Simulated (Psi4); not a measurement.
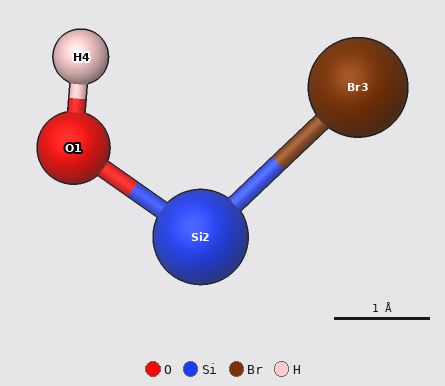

Fig. 1: The structure (ball-and-stick view, seen on its broad side; atoms are numbered from 1 in the order of the input).

**Energy and gradient calculation of SiHBrO**

SiHBrO, SMILES O[Si]Br, computed with wB97X-D/def2-SVP, RKS (Psi4 1.11).

The geometry comes from this level: PBE0-D4/def2-TZVP.

Input file (run.py)
```python
import psi4

psi4.set_memory(1600000000)
psi4.set_num_threads(1)
psi4.core.set_output_file('psi4.out', False)

geom = psi4.geometry("""
0 1
O     -0.885200     0.465100    -0.454500
Si    -0.590500    -0.799600     0.539800
Br     1.692600    -0.725200     0.691600
H     -0.161400     0.999400    -0.797200
symmetry c1
""")

psi4.set_options({
    'basis': 'def2-SVP',
    'scf_type': 'df',
    'guess': 'sadno',
})

e_tot = psi4.gradient('wb97x-d')
print('gradient / Eh bohr^-1')
print(e_tot.np.round(6))
```

Launch command:
```bash
python run.py
```

Log
```
gradient() will perform analytic gradient computation.

   => Loading Basis Set <=

    Name: DEF2-SVP
    Role: ORBITAL
    Keyword: BASIS

   => WB97X-D: Empirical Dispersion <=

    Chai and Head-Gordon Dispersion Correction

        s6 =       1.000000

         ---------------------------------------------------------
                                   SCF
                              RKS Reference
                        1 Threads,   1525 MiB Core
         ---------------------------------------------------------

  ==> Geometry <==

    Molecular point group: c1
    Full point group: C1

    Geometry (in Angstrom), charge = 0, multiplicity = 1:

       Center              X                  Y                   Z               Mass
    ------------   -----------------  -----------------  -----------------  -----------------
         O           -1.714393680139     1.039406861961    -0.951753696867    15.994914619570
         SI          -1.419693680139    -0.225293138039     0.042546303133    27.976926534650
         BR           0.863406319861    -0.150893138039     0.194346303133    78.918337600000
         H           -0.990593680139     1.573706861961    -1.294453696867     1.007825032230

  Running in c1 symmetry.

  Rotational constants: A =      0.69244  B =      0.09310  C =      0.08206 [cm^-1]
  Rotational constants: A =  20758.75868  B =   2790.96600  C =   2460.19818 [MHz]
  Nuclear repulsion =  211.840014137076139

  Charge       = 0
  Multiplicity = 1
  Electrons    = 58
  Nalpha       = 29
  Nbeta        = 29

  ==> Algorithm <==

  SCF Algorithm Type is DF.
  DIIS enabled.
  MOM disabled.
  Fractional occupation disabled.
  Guess Type is SADNO.
  Energy threshold   = 1.00e-08
  Density threshold  = 1.00e-08
  Integral threshold = 1.00e-12

  ==> Primary Basis <==

  Basis Set: DEF2-SVP
    Blend: DEF2-SVP
    Number of shells: 29
    Number of basis functions: 69
    Number of Cartesian functions: 74
    Spherical Harmonics?: true
    Max angular momentum: 2

  ==> DFT Potential <==

   => LibXC <=

    Version 7.1.2

   => Composite Functional: WB97X-D <=

    wB97X-D Hyb-GGA Exchange-Correlation Functional

    Deriv               =              1
    GGA                 =           TRUE
    Meta                =          FALSE

    Exchange Hybrid     =           TRUE
    MP2 Hybrid          =          FALSE

   => Exchange-Correlation Functionals <=

    1.0000   wB97X-D range-separated functional

   => Exact (HF) Exchange <=

    0.7780            HF,LR [omega = 0.2000]
    0.2220               HF

   => LibXC Density Thresholds  <==

    XC_HYB_GGA_XC_WB97X_D:  1.00E-14

   => Molecular Quadrature <=

    Radial Scheme          =       TREUTLER
    Pruning Scheme         =           NONE
    Nuclear Scheme         =       TREUTLER

    Blocking Scheme        =         OCTREE
    BS radius alpha        =              1
    Pruning alpha          =              1
    Radial Points          =             75
    Spherical Points       =            302
    Total Points           =          85422
    Total Blocks           =            704
    Max Points             =            256
    Max Functions          =             67
    Weights Tolerance      =       1.00E-15

   => Loading Basis Set <=

    Name: (DEF2-SVP AUX)
    Role: JKFIT
    Keyword: DF_BASIS_SCF

  ==> Integral Setup <==

  DFHelper Memory: AOs need 0.053 GiB; user supplied 0.995 GiB.
  SCF_SUBTYPE=INCORE selected. In-core MEM_DF algorithm will be used.
  Using in-core AOs.

  ==> MemDFJK: Density-Fitted J/K Matrices <==

    J tasked:                   Yes
    K tasked:                   Yes
    wK tasked:                  Yes
    Omega:                2.000E-01
    Memory [MiB]:              1018
    Algorithm:                 Core
    Schwarz Cutoff:           1E-12
    Mask sparsity (%):       3.3186
    Fitting Condition:        1E-10

   => Auxiliary Basis Set <=

  Basis Set: (DEF2-SVP AUX)
    Blend: DEF2-UNIVERSAL-JKFIT
    Number of shells: 129
    Number of basis functions: 489
    Number of Cartesian functions: 639
    Spherical Harmonics?: true
    Max angular momentum: 5

  Cached 100.0% of DFT collocation blocks in 0.123 [GiB].

  Minimum eigenvalue in the overlap matrix is 2.1782613754E-02.
  Reciprocal condition number of the overlap matrix is 5.5023756115E-03.
    Using symmetric orthogonalization.

  ==> Pre-Iterations <==

   -------------------------------------------------------
    Irrep   Nso     Nmo     Nalpha   Nbeta   Ndocc  Nsocc
   -------------------------------------------------------
     A         69      69      29      29      29       0
   -------------------------------------------------------
    Total      69      69      29      29      29       0
   -------------------------------------------------------

  ==> Iterations <==

                           Total Energy        Delta E     RMS |[F,P]|

   @DF-RKS iter   1: -2938.42308006084204   -2.93842e+03   2.64653e-02 DIIS/ADIIS
   @DF-RKS iter   2: -2938.98900618294238   -5.65926e-01   7.70888e-03 DIIS/ADIIS
   @DF-RKS iter   3: -2939.04938618542519   -6.03800e-02   5.04393e-03 DIIS/ADIIS
   @DF-RKS iter   4: -2939.09161893234295   -4.22327e-02   1.49246e-03 DIIS/ADIIS
   @DF-RKS iter   5: -2939.09544732103041   -3.82839e-03   1.94942e-04 DIIS/ADIIS
   @DF-RKS iter   6: -2939.09557115045527   -1.23829e-04   3.97747e-05 DIIS
   @DF-RKS iter   7: -2939.09557840391153   -7.25346e-06   1.56613e-05 DIIS
   @DF-RKS iter   8: -2939.09557936311012   -9.59199e-07   4.50542e-06 DIIS
   @DF-RKS iter   9: -2939.09557949231476   -1.29205e-07   6.53383e-07 DIIS
   @DF-RKS iter  10: -2939.09557949631517   -4.00041e-09   2.35512e-07 DIIS
   @DF-RKS iter  11: -2939.09557949669306   -3.77895e-10   5.97814e-08 DIIS
   @DF-RKS iter  12: -2939.09557949672717   -3.41061e-11   9.94369e-09 DIIS
  Energy and wave function converged.

  ==> Post-Iterations <==

   Electrons on quadrature grid:
      Ntotal   =   58.0000090706 ; deviation = 9.071e-06

    Orbital Energies [Eh]
    ---------------------

    Doubly Occupied:

       1A   -483.049715     2A    -66.324645     3A    -62.632495
       4A    -56.438504     5A    -56.437315     6A    -56.436858
       7A    -19.293568     8A     -8.801270     9A     -6.621968
      10A     -6.616856    11A     -6.615339    12A     -5.453359
      13A     -3.802672    14A     -3.800930    15A     -3.796335
      16A     -2.726835    17A     -2.725616    18A     -2.724437
      19A     -2.720368    20A     -2.720284    21A     -1.124311
      22A     -0.864672    23A     -0.671996    24A     -0.538878
      25A     -0.471248    26A     -0.460625    27A     -0.385844
      28A     -0.382073    29A     -0.340171

    Virtual:

      30A     -0.011084    31A      0.073198    32A      0.114565
      33A      0.168960    34A      0.234496    35A      0.391538
      36A      0.431538    37A      0.446389    38A      0.455741
      39A      0.473606    40A      0.531534    41A      0.554723
      42A      0.609225    43A      0.624416    44A      0.632590
      45A      0.674504    46A      0.677721    47A      0.721351
      48A      0.747987    49A      0.810164    50A      0.824827
      51A      0.864383    52A      1.050990    53A      1.107417
      54A      1.135657    55A      1.214294    56A      1.322256
      57A      1.529519    58A      1.744825    59A      2.277299
      60A      2.744622    61A      2.896507    62A      3.000979
      63A      3.198470    64A      3.523317    65A      3.528350
      66A      3.561221    67A      3.572702    68A      3.733668
      69A      3.737064

    Final Occupation by Irrep:
              A
    DOCC [    29 ]
    NA   [    29 ]
    NB   [    29 ]

  @DF-RKS Final Energy: -2939.09557949672717

   => Energetics <=

    Nuclear Repulsion Energy =            211.8400141370761389
    One-Electron Energy =               -4510.1141311349783791
    Two-Electron Energy =                1449.1526023147750948
    DFT Exchange-Correlation Energy =     -89.9735777409925106
    Empirical Dispersion Energy =          -0.0004870726074611
    VV10 Nonlocal Energy =                  0.0000000000000000
    Total Energy =                      -2939.0955794967271686

Computation Completed

Properties will be evaluated at   0.000000,   0.000000,   0.000000 [a0]

Properties computed using the SCF density matrix

 Multipole Moments:

 ------------------------------------------------------------------------------------
     Multipole            Electronic (a.u.)      Nuclear  (a.u.)        Total (a.u.)
 ------------------------------------------------------------------------------------

 L = 1.  Multiply by 2.5417464519 to convert [e a0] to [Debye]
 Dipole X            :          8.1023656           -8.2434265           -0.1410609
 Dipole Y            :         -2.3916408            2.7469021            0.3552613
 Dipole Z            :          2.5700686           -2.8548365           -0.2847679
 Magnitude           :                                                    0.4766566

 ------------------------------------------------------------------------------------

	total time  =          4 seconds =       0.07 minutes

         ------------------------------------------------------------
                                   SCF GRAD
         ------------------------------------------------------------

  ==> Geometry <==

    Molecular point group: c1
    Full point group: C1

    Geometry (in Angstrom), charge = 0, multiplicity = 1:

       Center              X                  Y                   Z               Mass
    ------------   -----------------  -----------------  -----------------  -----------------
         O           -1.714393680139     1.039406861961    -0.951753696867    15.994914619570
         SI          -1.419693680139    -0.225293138039     0.042546303133    27.976926534650
         BR           0.863406319861    -0.150893138039     0.194346303133    78.918337600000
         H           -0.990593680139     1.573706861961    -1.294453696867     1.007825032230

  Nuclear repulsion =  211.840014137076139

  ==> Basis Set <==

  Basis Set: DEF2-SVP
    Blend: DEF2-SVP
    Number of shells: 29
    Number of basis functions: 69
    Number of Cartesian functions: 74
    Spherical Harmonics?: true
    Max angular momentum: 2

  ==> DFJKGrad: Density-Fitted SCF Gradients <==

    Gradient:                    1
    J tasked:                  Yes
    K tasked:                  Yes
    wK tasked:                 Yes
    Omega:               2.000E-01
    Integrals threads:           1
    Memory [MiB]:             1144
    Schwarz Cutoff:          1E-12
    Fitting Condition:       1E-10

   => Auxiliary Basis Set <=

  Basis Set: (DEF2-SVP AUX)
    Blend: DEF2-UNIVERSAL-JKFIT
    Number of shells: 129
    Number of basis functions: 489
    Number of Cartesian functions: 639
    Spherical Harmonics?: true
    Max angular momentum: 5

  ==> DFT Potential <==

   => LibXC <=

    Version 7.1.2

   => Composite Functional: WB97X-D <=

    wB97X-D Hyb-GGA Exchange-Correlation Functional

    Deriv               =              1
    GGA                 =           TRUE
    Meta                =          FALSE

    Exchange Hybrid     =           TRUE
    MP2 Hybrid          =          FALSE

   => Exchange-Correlation Functionals <=

    1.0000   wB97X-D range-separated functional

   => Exact (HF) Exchange <=

    0.7780            HF,LR [omega = 0.2000]
    0.2220               HF

   => LibXC Density Thresholds  <==

    XC_HYB_GGA_XC_WB97X_D:  1.00E-14

   => Molecular Quadrature <=

    Radial Scheme          =       TREUTLER
    Pruning Scheme         =           NONE
    Nuclear Scheme         =       TREUTLER

    Blocking Scheme        =         OCTREE
    BS radius alpha        =              1
    Pruning alpha          =              1
    Radial Points          =             75
    Spherical Points       =            302
    Total Points           =          85422
    Total Blocks           =            704
    Max Points             =            256
    Max Functions          =             67
    Weights Tolerance      =       1.00E-15

  -Total Gradient:
     Atom            X                  Y                   Z
    ------   -----------------  -----------------  -----------------
       1        0.001778229875    -0.006230636509     0.004932792549
       2       -0.000721864812     0.009656120499    -0.007454590411
       3       -0.000316428802    -0.000369901579     0.000255212197
       4       -0.001072703500    -0.002249759443     0.001619838048

	total time  =          1 seconds =       0.02 minutes
```

Standard output
```
gradient / Eh bohr^-1
[[ 0.001778 -0.006231  0.004933]
 [-0.000722  0.009656 -0.007455]
 [-0.000316 -0.00037   0.000255]
 [-0.001073 -0.00225   0.00162 ]]
```

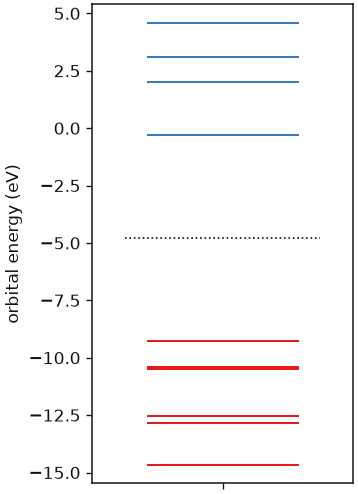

Fig. 2: Orbital energies near the frontier; the dotted line parts filled from empty levels, and levels within 0.02 eV of each other stand side by side. Highest filled −9.26 eV, lowest empty −0.30 eV, 8.96 eV apart.

Summary

```json
{"quantity": "outcome", "value": "converged"}
{"quantity": "total energy", "value": "−2939.095579 hartree"}
{"quantity": "dispersion energy", "value": "−0.000487 hartree"}
{"quantity": "basis functions", "value": "69"}
{"quantity": "largest force", "value": "0.628 eV/Å"}
{"quantity": "HOMO", "value": "−9.26 eV"}
{"quantity": "LUMO", "value": "−0.30 eV"}
{"quantity": "dipole moment", "value": "1.21 D"}
{"quantity": "hardware", "value": "1 thread of Intel Xeon (Sapphire Rapids), 16 GiB of memory available, shared host"}
{"quantity": "wall time", "value": "6.6 s"}
{"quantity": "peak memory", "value": "0.39 GiB"}
```
